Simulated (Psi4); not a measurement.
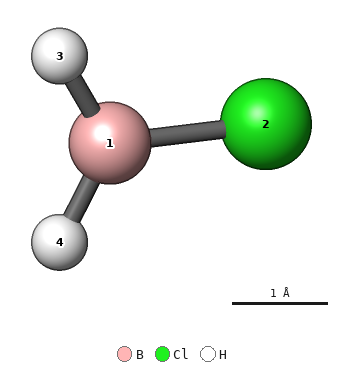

*The starting structure (ball-and-stick view, seen at a tilt; atoms are numbered from 1 in the order of the input).*

**Geometry relaxation of BH$_{2}$Cl (part 1 of 4)**

System: BH$_{2}$Cl.
Method: wB97X-D/def2-SVP, RKS (Psi4 1.11).

The geometry comes from this level: PBE0-D4/def2-TZVP.

**Input (calc.dat)**
```
memory 1600 mb

molecule {
  0 1
  B
  Cl 1 R2
  H 1 R3 2 A3
  H 1 R4 3 A4 2 D4

  R2 = 1.733129
  R3 = 1.190198
  A3 = 118.12329
  R4 = 1.1901
  A4 = 123.74734
  D4 = -179.99888
  units angstrom
}

set {
  basis def2-SVP
  geom_maxiter 60
}

E, wfn = optimize("wb97x-d", return_wfn=True)
```

Machine: 1 thread of AMD EPYC (Zen 3), 176 GiB of memory available, shared host.

Launched with:
```bash
psi4 calc.dat calc.out -n 1
```

**Output**
```
Psi4 1.11 release

gradient() will perform analytic gradient computation.

   => Loading Basis Set <=

    Name: DEF2-SVP
    Role: ORBITAL
    Keyword: BASIS

   => WB97X-D: Empirical Dispersion <=

    Chai and Head-Gordon Dispersion Correction

        s6 =       1.000000

         ---------------------------------------------------------
                                   SCF
                              RKS Reference
                        1 Threads,   1525 MiB Core
         ---------------------------------------------------------

  ==> Geometry <==

    Molecular point group: c1
    Full point group: C1

    Geometry (in Angstrom), charge = 0, multiplicity = 1:

       Center              X                  Y                   Z               Mass
    ------------   -----------------  -----------------  -----------------  -----------------
         B           -0.000000406199    -0.000003065116    -1.239214828331    11.009305360000
         CL          -0.000000406199    -0.000003065116     0.493914171669    34.968852682000
         H           -0.000000406199     1.049674604175    -1.800238954191     1.007825032230
         H            0.000018937463    -1.049534770001    -1.800304135008     1.007825032230

  Running in c1 symmetry.

  Rotational constants: A =      7.59154  B =      0.52730  C =      0.49305 [cm^-1]
  Rotational constants: A = 227588.61762  B =  15807.98922  C =  14781.30061 [MHz]
  Nuclear repulsion =   37.783013219518132

  Charge       = 0
  Multiplicity = 1
  Electrons    = 24
  Nalpha       = 12
  Nbeta        = 12

  ==> Algorithm <==

  SCF Algorithm Type is DF.
  DIIS enabled.
  MOM disabled.
  Fractional occupation disabled.
  Guess Type is SAD.
  Energy threshold   = 1.00e-08
  Density threshold  = 1.00e-08
  Integral threshold = 1.00e-12

  ==> Primary Basis <==

  Basis Set: DEF2-SVP
    Blend: DEF2-SVP
    Number of shells: 20
    Number of basis functions: 42
    Number of Cartesian functions: 44
    Spherical Harmonics?: true
    Max angular momentum: 2

  ==> DFT Potential <==

   => LibXC <=

    Version 7.1.2

   => Composite Functional: WB97X-D <=

    wB97X-D Hyb-GGA Exchange-Correlation Functional

    Deriv               =              1
    GGA                 =           TRUE
    Meta                =          FALSE

    Exchange Hybrid     =           TRUE
    MP2 Hybrid          =          FALSE

   => Exchange-Correlation Functionals <=

    1.0000   wB97X-D range-separated functional

   => Exact (HF) Exchange <=

    0.7780            HF,LR [omega = 0.2000]
    0.2220               HF

   => LibXC Density Thresholds  <==

    XC_HYB_GGA_XC_WB97X_D:  1.00E-14

   => Molecular Quadrature <=

    Radial Scheme          =       TREUTLER
    Pruning Scheme         =           NONE
    Nuclear Scheme         =       TREUTLER

    Blocking Scheme        =         OCTREE
    BS radius alpha        =              1
    Pruning alpha          =              1
    Radial Points          =             75
    Spherical Points       =            302
    Total Points           =          86455
    Total Blocks           =            703
    Max Points             =            256
    Max Functions          =             42
    Weights Tolerance      =       1.00E-15

   => Loading Basis Set <=

    Name: (DEF2-SVP AUX)
    Role: JKFIT
    Keyword: DF_BASIS_SCF

  ==> Integral Setup <==

  DFHelper Memory: AOs need 0.010 GiB; user supplied 1.024 GiB.
  SCF_SUBTYPE=INCORE selected. In-core MEM_DF algorithm will be used.
  Using in-core AOs.

  ==> MemDFJK: Density-Fitted J/K Matrices <==

    J tasked:                   Yes
    K tasked:                   Yes
    wK tasked:                  Yes
    Omega:                2.000E-01
    Memory [MiB]:              1048
    Algorithm:                 Core
    Schwarz Cutoff:           1E-12
    Mask sparsity (%):       0.0000
    Fitting Condition:        1E-10

   => Auxiliary Basis Set <=

  Basis Set: (DEF2-SVP AUX)
    Blend: DEF2-UNIVERSAL-JKFIT
    Number of shells: 75
    Number of basis functions: 239
    Number of Cartesian functions: 284
    Spherical Harmonics?: true
    Max angular momentum: 4

  Cached 100.0% of DFT collocation blocks in 0.094 [GiB].

  Minimum eigenvalue in the overlap matrix is 1.8743210885E-02.
  Reciprocal condition number of the overlap matrix is 4.6600473210E-03.
    Using symmetric orthogonalization.

  ==> Pre-Iterations <==

  SCF Guess: Superposition of Atomic Densities via on-the-fly atomic UHF (no occupation information).

   -------------------------
    Irrep   Nso     Nmo
   -------------------------
     A         42      42
   -------------------------
    Total      42      42
   -------------------------

  ==> Iterations <==

                           Total Energy        Delta E     RMS |[F,P]|

   @DF-RKS iter SAD:  -485.65524349995229   -4.85655e+02   0.00000e+00
   @DF-RKS iter   1:  -486.08381412465161   -4.28571e-01   2.91928e-03 DIIS/ADIIS
   @DF-RKS iter   2:  -486.09258091664759   -8.76679e-03   1.04495e-03 DIIS/ADIIS
   @DF-RKS iter   3:  -486.09370342852452   -1.12251e-03   2.76635e-04 DIIS/ADIIS
   @DF-RKS iter   4:  -486.09380155248084   -9.81240e-05   9.02302e-05 DIIS
   @DF-RKS iter   5:  -486.09381315233458   -1.15999e-05   2.08201e-05 DIIS
   @DF-RKS iter   6:  -486.09381423810083   -1.08577e-06   6.39640e-06 DIIS
   @DF-RKS iter   7:  -486.09381434535595   -1.07255e-07   1.07277e-06 DIIS
   @DF-RKS iter   8:  -486.09381434912365   -3.76770e-09   1.28658e-07 DIIS
   @DF-RKS iter   9:  -486.09381434918163   -5.79803e-11   1.64939e-08 DIIS
   @DF-RKS iter  10:  -486.09381434918197   -3.41061e-13   1.51578e-09 DIIS
  Energy and wave function converged.

  ==> Post-Iterations <==

   Electrons on quadrature grid:
      Ntotal   =   24.0000028136 ; deviation = 2.814e-06

    Orbital Energies [Eh]
    ---------------------

    Doubly Occupied:

       1A   -101.686762     2A     -9.595469     3A     -7.346321
       4A     -7.342494     5A     -7.339450     6A     -6.924815
       7A     -0.944786     8A     -0.607725     9A     -0.492955
      10A     -0.482687    11A     -0.439298    12A     -0.382951

    Virtual:

      13A      0.011645    14A      0.182878    15A      0.217835
      16A      0.251388    17A      0.261193    18A      0.339951
      19A      0.342878    20A      0.392770    21A      0.662885
      22A      0.684976    23A      0.735476    24A      0.746139
      25A      0.829955    26A      0.846920    27A      0.865963
      28A      0.924092    29A      0.979160    30A      1.003557
      31A      1.118871    32A      1.289739    33A      1.342765
      34A      1.399665    35A      1.404569    36A      1.596609
      37A      1.794451    38A      1.943883    39A      1.947094
      40A      2.164957    41A      2.649020    42A      2.656159

    Final Occupation by Irrep:
              A
    DOCC [    12 ]
    NA   [    12 ]
    NB   [    12 ]

  @DF-RKS Final Energy:  -486.09381434918197

   => Energetics <=

    Nuclear Repulsion Energy =             37.7830132195181321
    One-Electron Energy =                -744.1986673237868217
    Two-Electron Energy =                 244.1816765271721010
    DFT Exchange-Correlation Energy =     -23.8594633987031166
    Empirical Dispersion Energy =          -0.0003733733822679
    VV10 Nonlocal Energy =                  0.0000000000000000
    Total Energy =                       -486.0938143491819687

Computation Completed

Properties will be evaluated at   0.000000,   0.000000,   0.000000 [a0]

Properties computed using the SCF density matrix

 Multipole Moments:

 ------------------------------------------------------------------------------------
     Multipole            Electronic (a.u.)      Nuclear  (a.u.)        Total (a.u.)
 ------------------------------------------------------------------------------------

 L = 1.  Multiply by 2.5417464519 to convert [e a0] to [Debye]
 Dipole X            :         -0.0000229            0.0000181           -0.0000048
 Dipole Y            :         -0.0001926            0.0001368           -0.0000558
 Dipole Z            :          2.4477075           -2.6457608           -0.1980532
 Magnitude           :                                                    0.1980532

 ------------------------------------------------------------------------------------

	total time  =          2 seconds =       0.03 minutes

         ------------------------------------------------------------
                                   SCF GRAD
         ------------------------------------------------------------

  ==> Geometry <==

    Molecular point group: c1
    Full point group: C1

    Geometry (in Angstrom), charge = 0, multiplicity = 1:

       Center              X                  Y                   Z               Mass
    ------------   -----------------  -----------------  -----------------  -----------------
         B           -0.000000406199    -0.000003065116    -1.239214828331    11.009305360000
         CL          -0.000000406199    -0.000003065116     0.493914171669    34.968852682000
         H           -0.000000406199     1.049674604175    -1.800238954191     1.007825032230
         H            0.000018937463    -1.049534770001    -1.800304135008     1.007825032230

  Nuclear repulsion =   37.783013219518132

  ==> Basis Set <==

  Basis Set: DEF2-SVP
    Blend: DEF2-SVP
    Number of shells: 20
    Number of basis functions: 42
    Number of Cartesian functions: 44
    Spherical Harmonics?: true
    Max angular momentum: 2

  ==> DFJKGrad: Density-Fitted SCF Gradients <==

    Gradient:                    1
    J tasked:                  Yes
    K tasked:                  Yes
    wK tasked:                 Yes
    Omega:               2.000E-01
    Integrals threads:           1
    Memory [MiB]:             1144
    Schwarz Cutoff:          1E-12
    Fitting Condition:       1E-10

   => Auxiliary Basis Set <=

  Basis Set: (DEF2-SVP AUX)
    Blend: DEF2-UNIVERSAL-JKFIT
    Number of shells: 75
    Number of basis functions: 239
    Number of Cartesian functions: 284
    Spherical Harmonics?: true
    Max angular momentum: 4

   => Molecular Quadrature <=

    Radial Scheme          =       TREUTLER
    Pruning Scheme         =           NONE
    Nuclear Scheme         =       TREUTLER

    Blocking Scheme        =         OCTREE
    BS radius alpha        =              1
    Pruning alpha          =              1
    Radial Points          =             75
    Spherical Points       =            302
    Total Points           =          86455
    Total Blocks           =            703
    Max Points             =            256
    Max Functions          =             42
    Weights Tolerance      =       1.00E-15

  -Total Gradient:
     Atom            X                  Y                   Z
    ------   -----------------  -----------------  -----------------
       1       -0.000001346021    -0.000048044676     0.001107127401
       2        0.000000352031     0.000003572377    -0.006033459622
       3        0.000000534741    -0.004850567344     0.003002648450
       4        0.000000444598     0.004895313168     0.003021431510

	total time  =          1 seconds =       0.02 minutes

    			-----------------------------------------

    			 OPTKING 3.0: for geometry optimizations

    			        with contributions from

    			-----------------------------------------

	                            ===> Fragment 1 <==

	 Z (Atomic Numbers)          Masses                          Geom
	       5.000000            11.009305         -0.00000077 -0.00000579 -2.34177664
	      17.000000            34.968853         -0.00000077 -0.00000579  0.93336251
	       1.000000             1.007825         -0.00000077  1.98359752 -3.40195858
	       1.000000             1.007825          0.00003579 -1.98333327 -3.40208176

	 - Coordinate -           - BOHR/RAD -       - ANG/DEG -
	 R(1,2)           =         3.275139           1.733129
	 R(1,3)           =         2.249148           1.190198
	 R(1,4)           =         2.248963           1.190100
	 B(2,1,3)         =         2.061640         118.123290
	 B(2,1,4)         =         2.061746         118.129370
	 B(3,1,4)         =         2.159799         123.747340
	 O(2,1,3,4)       =        -0.000017          -0.000988
	 O(3,1,2,4)       =         0.000016           0.000931
	 O(4,1,2,3)       =        -0.000016          -0.000931

	        --- Internal Coordinate Step in ANG or DEG, aJ/ANG or AJ/DEG ---
	-------------------------------------------------------------------------------
	           Coordinate      Previous         Force          Change          New
	           ----------      --------        ------          ------        ------
	               R(1,2)       1.73313        0.05197        0.01036       1.74349
	               R(1,3)       1.19020        0.04584        0.01158       1.20178
	               R(1,4)       1.19010        0.04624        0.01167       1.20177
	             B(2,1,3)     118.12329        0.00001        0.03342     118.15671
	             B(2,1,4)     118.12937        0.00001        0.02933     118.15870
	             B(3,1,4)     123.74734       -0.00001       -0.06275     123.68459
	           O(2,1,3,4)      -0.00099        0.00000        0.01730       0.01631
	           O(3,1,2,4)       0.00093       -0.00000       -0.01633      -0.01539
	           O(4,1,2,3)      -0.00093        0.00000        0.01633       0.01539
	-------------------------------------------------------------------------------

	                                 ==> Convergence Check <==

	Measures of convergence in internal coordinates in au.

	Criteria marked as inactive (o), active & met (*), and active & unmet ( ).

	----------------------------------------------------------------------------------------------~
	   Step    Total Energy     Delta E     Max Force     RMS Force      Max Disp      RMS Disp   ~
	----------------------------------------------------------------------------------------------~
	  Convergence Criteria     1.00e-06 *    3.00e-04 *             o    1.20e-03 *             o~
	----------------------------------------------------------------------------------------------~
	     1    -486.09381435   -4.86e+02      6.31e-03      3.37e-03 o    2.21e-02      1.23e-02 o  ~
	----------------------------------------------------------------------------------------------

Next Geometry in Ang
	Fragment 1 (Ang)

	    B   0.0000955964   0.0000314389  -1.2387745799
	   Cl  -0.0000239322  -0.0000050475   0.5047150807
	    H  -0.0000367337   1.0596008407  -1.8058517778
	    H  -0.0000172115  -1.0594935281  -1.8059324689

    Structure for next step:
    Molecular point group: c1
    Full point group: C1

    Geometry (in Angstrom), charge = 0, multiplicity = 1:

    B
    CL            1          R2
    H             1          R3      2          A3
    H             1          R4      3          A4      2          D4

    A3        =  118.1567052230
    A4        =  123.6845935769
    D4        =  179.9814995137
    R2        =    1.7434896650
    R3        =    1.2017753048
    R4        =    1.2017742049

gradient() will perform analytic gradient computation.

  ==> Geometry <==

    Molecular point group: c1
    Full point group: C1

    Geometry (in Angstrom), charge = 0, multiplicity = 1:

       Center              X                  Y                   Z               Mass
    ------------   -----------------  -----------------  -----------------  -----------------
         B            0.000006780482    -0.000000435744    -1.246509187627    11.009305360000
         CL           0.000006780482    -0.000000435744     0.496980477374    34.968852682000
         H            0.000006780482     1.059557112334    -1.813608548814     1.007825032230
         H           -0.000316113997    -1.059537233173    -1.813644894592     1.007825032230

  Running in c1 symmetry.

  Rotational constants: A =      7.44973  B =      0.52073  C =      0.48671 [cm^-1]
  Rotational constants: A = 223337.39740  B =  15611.12748  C =  14591.21202 [MHz]
  Nuclear repulsion =   37.529906947340343

  Charge       = 0
  Multiplicity = 1
  Electrons    = 24
  Nalpha       = 12
  Nbeta        = 12

  ==> Algorithm <==

  SCF Algorithm Type is DF.
  DIIS enabled.
  MOM disabled.
  Fractional occupation disabled.
  Guess Type is READ.
  Energy threshold   = 1.00e-08
  Density threshold  = 1.00e-08
  Integral threshold = 1.00e-12

   => Molecular Quadrature <=

    Radial Scheme          =       TREUTLER
    Pruning Scheme         =           NONE
    Nuclear Scheme         =       TREUTLER

    Blocking Scheme        =         OCTREE
    BS radius alpha        =              1
    Pruning alpha          =              1
    Radial Points          =             75
    Spherical Points       =            302
    Total Points           =          86470
    Total Blocks           =            705
    Max Points             =            256
    Max Functions          =             42
    Weights Tolerance      =       1.00E-15

   => Loading Basis Set <=

    Name: DEF2-SVP
    Role: ORBITAL
    Keyword: BASIS

  Reading orbitals from file scr/calc.default.1071397.180.npy, no projection.

   => Auxiliary Basis Set <=

  Basis Set: (DEF2-SVP AUX)
    Blend: DEF2-UNIVERSAL-JKFIT
    Number of shells: 75
    Number of basis functions: 239
    Number of Cartesian functions: 284
    Spherical Harmonics?: true
    Max angular momentum: 4

  Cached 100.0% of DFT collocation blocks in 0.094 [GiB].

  Minimum eigenvalue in the overlap matrix is 1.9179064686E-02.
  Reciprocal condition number of the overlap matrix is 4.7980913383E-03.
    Using symmetric orthogonalization.

  ==> Pre-Iterations <==

  SCF Guess: Orbitals guess was supplied from a previous computation.
```

The Psi4 run behind this (4 atoms in its input) took 16 s of wall time on one thread of AMD EPYC 7R43 (Zen 3). The machine was shared, so the time is rough.
